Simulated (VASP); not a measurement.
# Band edges against the vacuum: H-terminated Si(111), part 2 of 3

Aim: ionisation energy and electron affinity of H-terminated Si(111), from a slab and a bulk run lined up through core potentials.

VASP 6.6.1, plane waves and PAW; the level of theory is named at each step.

So far, gap on the k-mesh (eV): step 3 (band edges of the bulk) 0.614.

**4. Surface relaxation**

This step: PBE; plane waves and PAW (Si, H) (VASP 6.6.1).

System of this step: H-terminated Si(111). The cell holds 8 atoms: 6 Si and 2 H. Cell: a = 3.867 Å, b = 3.867 Å, c = 26.044 Å, α = 90.0°, β = 90.0°, γ = 60.0°. It derives from Si. 6 layers of Si at this functional's lattice, H on top and H below. Vacuum lies along c.

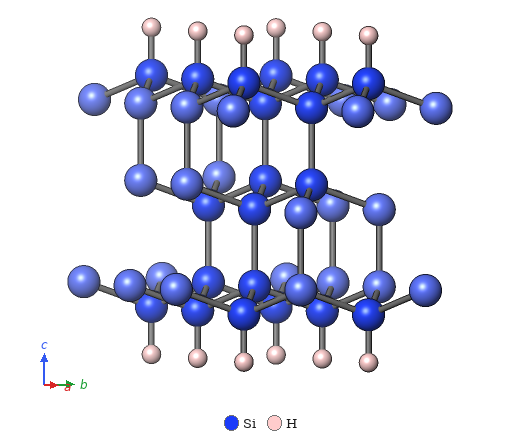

The cell of this step (silicon blue, hydrogen pink). 2×1×1 cells are drawn. Some periodic images of atoms are drawn too.

All atoms relax at the fixed cell.

The input, INCAR:

```
SYSTEM = Si3H
PREC = Normal
ENCUT = 320
EDIFF = 1E-05
NELM = 120
ISMEAR = 0
SIGMA = 0.03
LREAL = .FALSE.
ALGO = Fast
GGA = PE
NBANDS = 21
LORBIT = 11
LWAVE = .FALSE.
LCHARG = .FALSE.
KPAR = 4
IBRION = 2
NSW = 60
ISIF = 2
EDIFFG = -0.03
POTIM = 0.4
MAXMIX = 40
IDIPOL = 3
LDIPOL = .TRUE.
DIPOL = 0.5 0.5 0.5
```

The input, POSCAR:

```
Si3H
1.0
    3.8669468306      0.0000000000      0.0000000000
    1.9334734153      3.3488741904      0.0000000000
    0.0000000000      0.0000000000     26.0440349481
Si H
6 2
Direct
    0.0000000000      0.0000000000      0.3636149300
    0.3333333300      0.3333333300      0.3939227200
    0.3333333300      0.3333333300      0.4848461000
    0.6666666700      0.6666666700      0.5151539000
    0.6666666700      0.6666666700      0.6060772800
    0.0000000000      0.0000000000      0.6363850700
    0.0000000000      0.0000000000      0.3071720700
    0.0000000000      0.0000000000      0.6928279300
```

The input, KPOINTS:

```
Automatic mesh
0
Gamma
9 9 1
0 0 0
```

PAW data sets: Si and H (PBE family, release 64).

Command:

```console
> mpirun -np 4 vasp_std
```

The program printed:

```text
[banner, memory and clock lines left out]
running    4 mpi-ranks, on    1 nodes
 distrk:  each k-point on    1 cores,    4 groups
 distr:  one band on    1 cores,    1 groups

 POSCAR found type information on POSCAR SiH
 POSCAR found :  2 types and       8 ions
 LDA part: xc-table for (Slater+PW92), standard interpolation
 POSCAR, INCAR and KPOINTS ok, starting setup
 FFT: planning ... GRIDC
 FFT: planning ... GRID_SOFT
 FFT: planning ... GRID
 WAVECAR not read
 entering main loop
       N       E                     dE             d eps       ncg     rms          rms(c)
DAV:   1     0.866028009116E+02    0.86603E+02   -0.67660E+03   504   0.614E+02
DAV:   2    -0.322983721013E+02   -0.11890E+03   -0.11642E+03   735   0.141E+02
DAV:   3    -0.400318122599E+02   -0.77334E+01   -0.76665E+01   604   0.376E+01
DAV:   4    -0.402544196729E+02   -0.22261E+00   -0.22239E+00   830   0.795E+00
DAV:   5    -0.402587589333E+02   -0.43393E-02   -0.43392E-02   785   0.950E-01    0.979E+00
RMM:   6    -0.394730878060E+02    0.78567E+00   -0.37356E-01   504   0.247E+00    0.581E+00
RMM:   7    -0.390983087626E+02    0.37478E+00   -0.10271E+00   536   0.427E+00    0.620E-01
RMM:   8    -0.390887478843E+02    0.95609E-02   -0.88273E-02   511   0.139E+00    0.250E-01
RMM:   9    -0.390874383929E+02    0.13095E-02   -0.19281E-02   520   0.680E-01    0.198E-01
RMM:  10    -0.390865578673E+02    0.88053E-03   -0.56153E-03   539   0.370E-01    0.114E-01
RMM:  11    -0.390860495471E+02    0.50832E-03   -0.30321E-03   521   0.222E-01    0.480E-02
RMM:  12    -0.390861732410E+02   -0.12369E-03   -0.65631E-04   541   0.124E-01    0.267E-02
RMM:  13    -0.390869246696E+02   -0.75143E-03   -0.31111E-04   504   0.810E-02    0.196E-02
RMM:  14    -0.390870896458E+02   -0.16498E-03   -0.12193E-04   468   0.476E-02    0.729E-03
RMM:  15    -0.390872988759E+02   -0.20923E-03   -0.24846E-05   395   0.273E-02    0.377E-03
RMM:  16    -0.390873685559E+02   -0.69680E-04   -0.13108E-05   366   0.176E-02    0.198E-03
RMM:  17    -0.390874271503E+02   -0.58594E-04   -0.67227E-06   346   0.115E-02    0.116E-03
RMM:  18    -0.390874430622E+02   -0.15912E-04   -0.19966E-06   321   0.694E-03    0.156E-03
RMM:  19    -0.390874581130E+02   -0.15051E-04   -0.97538E-07   261   0.483E-03    0.500E-04
RMM:  20    -0.390874657519E+02   -0.76389E-05   -0.54657E-07   238   0.421E-03
   1 F= -.39087466E+02 E0= -.39087466E+02  d E =-.390875E+02
 curvature:   0.00 expect dE= 0.000E+00 dE for cont linesearch  0.000E+00
 trial: gam= 0.00000 g(F)=  0.793E-01 g(S)=  0.000E+00 ort = 0.000E+00 (trialstep = 0.100E+01)
 search vector abs. value=  0.793E-01
 bond charge predicted
       N       E                     dE             d eps       ncg     rms          rms(c)
DAV:   1    -0.391032965813E+02   -0.15838E-01   -0.10222E+00   594   0.538E+00    0.580E-01
RMM:   2    -0.391060623309E+02   -0.27657E-02   -0.54677E-02   514   0.140E+00    0.269E-01
RMM:   3    -0.391074999719E+02   -0.14376E-02   -0.10116E-02   531   0.608E-01    0.162E-01
RMM:   4    -0.391075012888E+02   -0.13169E-05   -0.23614E-03   529   0.297E-01    0.503E-02
RMM:   5    -0.391077446648E+02   -0.24338E-03   -0.66322E-04   560   0.147E-01    0.396E-02
RMM:   6    -0.391078064404E+02   -0.61776E-04   -0.12742E-04   495   0.642E-02    0.243E-02
RMM:   7    -0.391078082565E+02   -0.18160E-05   -0.34335E-05   392   0.324E-02
   2 F= -.39107808E+02 E0= -.39107808E+02  d E =-.203425E-01
[...]
3 F= -.39113508E+02 E0= -.39113508E+02  d E =-.260420E-01
[...]
4 F= -.39113499E+02 E0= -.39113499E+02  d E =-.260333E-01
 curvature:  -0.37 expect dE=-0.920E-04 dE for cont linesearch -0.106E-04
 ZBRENT: accuracy reached
 trial: gam= 0.02199 g(F)=  0.246E-03 g(S)=  0.000E+00 ort =-0.150E-02 (trialstep = 0.937E+00)
 search vector abs. value=  0.219E-03
 bond charge predicted
       N       E                     dE             d eps       ncg     rms          rms(c)
DAV:   1    -0.391136198096E+02   -0.12130E-03   -0.18801E-03   599   0.211E-01    0.191E-02
RMM:   2    -0.391136086005E+02    0.11209E-04   -0.10175E-04   509   0.586E-02    0.147E-02
RMM:   3    -0.391136284883E+02   -0.19888E-04   -0.25881E-05   388   0.307E-02    0.844E-03
RMM:   4    -0.391136300373E+02   -0.15489E-05   -0.10385E-05   330   0.175E-02
   5 F= -.39113630E+02 E0= -.39113630E+02  d E =-.131000E-03
 trial-energy change:   -0.000131  1 .order   -0.000129   -0.000200   -0.000057
 step:   1.3143(harm=  1.3143)  dis= 0.00195  next Energy=   -39.113639 (dE=-0.140E-03)
 reached required accuracy - stopping structural energy minimisation
```

Wall time 17 s (4 MPI ranks of Intel Xeon 6975P-C (Granite Rapids), shared host); peak memory 0.81 GiB; 58 s of CPU time.

From OUTCAR (step 4):

```text
  LATTYP: Found a hexagonal cell.
 ALAT       =     3.8669468306
 C/A-ratio  =     6.7350382844

 Subroutine GETGRP returns: Found 12 space group operations
 (whereof 12 operations were pure point group operations)

The static configuration has the point symmetry D_3d.

 Found     12 irreducible k-points:

   k-points           NKPTS =     12   k-points in BZ     NKDIM =     12   number of bands    NBANDS=     21

   dimension x,y,z NGX =    18 NGY =   18 NGZ =  120
   dimension x,y,z NGXF=    36 NGYF=   36 NGZF=  240

   ENCUT  =  320.0 eV  23.52 Ry    4.85 a.u.   5.64  5.64 37.99*2*pi/ulx,y,z

   NELECT =      26.0000    total number of electrons

 dipolmoment           0.000000      0.000000      0.000000 electrons x Angstroem

 E-fermi :  -0.8430

 k-point     1 :       0.0000    0.0000    0.0000
  band No.  band energies     occupation
    ...
      9      -1.8433      2.00000
     10      -1.4542      2.00000
     11      -1.4542      2.00000
     12      -0.9950      2.00000
     13      -0.9950      2.00000
     14       0.7738      0.00000
     15       1.1289      0.00000
     16       1.5839      0.00000
     17       2.1227      0.00000
     18       2.1227      0.00000
    ...

 k-point     2 :       0.1111   -0.0000    0.0000
  band No.  band energies     occupation
    ...
      9      -2.1518      2.00000
     10      -2.0395      2.00000
     11      -1.9082      2.00000
     12      -1.6996      2.00000
     13      -1.1785      2.00000
     14       1.4253      0.00000
     15       1.4888      0.00000
     16       1.8820      0.00000
     17       2.1977      0.00000
     18       2.4372      0.00000
    ...

  Total       -0.1872524     -0.1872524     -0.6540955     -0.0000000     -0.0000000      0.0000000
  in kB       -0.8895344     -0.8895344     -3.1072518     -0.0000000     -0.0000000      0.0000000
  external PRESSURE =      -1.6287736 kB  Pullay stress =       0.0000000 kB

  energy-cutoff  :      320.00
  volume of cell :      337.27
      direct lattice vectors                 reciprocal lattice vectors
     3.866946831  0.000000000  0.000000000     0.258601952 -0.149303907  0.000000000
     1.933473415  3.348874190  0.000000000     0.000000000  0.298607814  0.000000000
     0.000000000  0.000000000 26.044034948     0.000000000  0.000000000  0.038396508

 POSITION                                       TOTAL-FORCE (eV/Angst)
 -----------------------------------------------------------------------------------
      1.93347      3.34887      9.49191        -0.000000      0.000000     -0.000965
      1.93347      1.11629     10.25651         0.000000      0.000000      0.013028
      1.93347      1.11629     12.62474        -0.000000     -0.000000     -0.000805
      3.86695      2.23258     13.41930         0.000000      0.000000      0.000805
      3.86695      2.23258     15.78752        -0.000000     -0.000000     -0.013028
      1.93347      3.34887     16.55212         0.000000     -0.000000      0.000965
      5.80042      3.34887      7.98464         0.000000     -0.000000      0.028972
      0.00000      0.00000     18.05939        -0.000000     -0.000000     -0.028972
 -----------------------------------------------------------------------------------
    total drift:                               -0.000000      0.000000      0.000000

  FREE ENERGIE OF THE ION-ELECTRON SYSTEM (eV)
  ---------------------------------------------------
  free  energy   TOTEN  =       -39.1136300373 eV

  energy  without entropy=      -39.1136300373  energy(sigma->0) =      -39.11363004

 vacuum level on the upper side and lower side of the slab         3.558         3.558

 total charge
# of ion       s       p       d       tot
------------------------------------------
    1        0.742   0.960   0.000   1.702
    2        0.746   0.947   0.000   1.694
    3        0.749   0.932   0.000   1.681
    4        0.749   0.932   0.000   1.681
    5        0.746   0.947   0.000   1.694
    6        0.742   0.960   0.000   1.702
    7        0.560   0.012   0.000   0.572
    8        0.560   0.012   0.000   0.572
--------------------------------------------------
tot          5.594   5.702   0.000  11.297

[... 1 part as in an earlier step ...]

[... 7 further parts left out ...]
```

The run keeps the 12 symmetry operations of its start, so it cannot find a distortion of lower symmetry.

Step by step:

| step | energy less that of the first step (eV) | largest force (eV/Å) |
| --- | --- | --- |
| 1 | 0.0000 | 0.8036 |
| 2 | -0.0203 | 0.3314 |
| 3 | -0.0260 | 0.0378 |
| 4 | -0.0260 | 0.0375 |
| 5 | -0.0262 | 0.0290 |

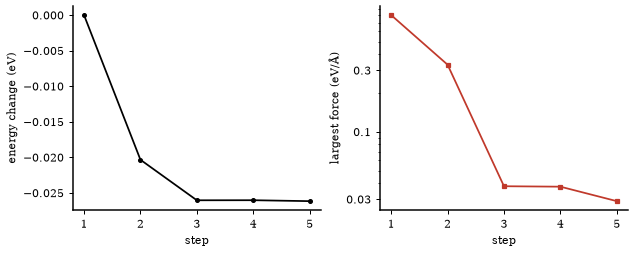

Energy and largest force along the relaxation.

The atoms that moved most (Å):

```
atom     dx     dy      dz  length
 Si6  0.000  0.000  -0.022   0.022
 Si1  0.000  0.000   0.022   0.022
  H8  0.000  0.000   0.015   0.015
  H7  0.000  0.000  -0.015   0.015
```

Final coordinates:

```cif
data_structure
_symmetry_space_group_name_H-M 'P 1'
_symmetry_Int_Tables_number 1
_cell_length_a 3.8669
_cell_length_b 3.8669
_cell_length_c 26.0440
_cell_angle_alpha 90.000
_cell_angle_beta 90.000
_cell_angle_gamma 60.000
_cell_volume 337.27
loop_
_atom_site_label
_atom_site_type_symbol
_atom_site_fract_x
_atom_site_fract_y
_atom_site_fract_z
_atom_site_occupancy
Si1 Si 0.00000 0.00000 0.36446 1
Si2 Si 0.33333 0.33333 0.39381 1
Si3 Si 0.33333 0.33333 0.48475 1
Si4 Si 0.66667 0.66667 0.51525 1
Si5 Si 0.66667 0.66667 0.60619 1
Si6 Si 0.00000 0.00000 0.63554 1
H7 H 0.00000 0.00000 0.30658 1
H8 H 0.00000 0.00000 0.69342 1
```

Numbers from this step:

- electronic cycles: 38
- electrons: 26
- free energy (TOTEN): -39.11 eV
- Fermi energy: -0.843 eV
- dipole moment: 0, 0, 0 e·Å
- gap on the k-mesh: 1.155 eV
- least direct gap on the k-mesh: 1.769 eV

The run ended after 5 ionic steps, 0.026 eV below its first step, once the forces on the free atoms met EDIFFG = -0.03.

(Part 2 of 3 ends here.)

[Lines on the potential files, build, host, timing and source positions are cut from VASP's logs without a mark.]

[Logs are printed without paths, hosts, clocks, repeated set-up lines and the standing remarks that a program may print on its own settings, such as how far it seeks lower states.]

[Hosts, paths, dates, database ids (printed as entryN), source tags and the programs' standing remarks are cut or masked in the printed files.]

[Runs that stopped without an error message from VASP are left out.]

[In band tables of VASP the shares of atoms and orbitals are scaled to a sum of 1 inside the atoms' spheres.]
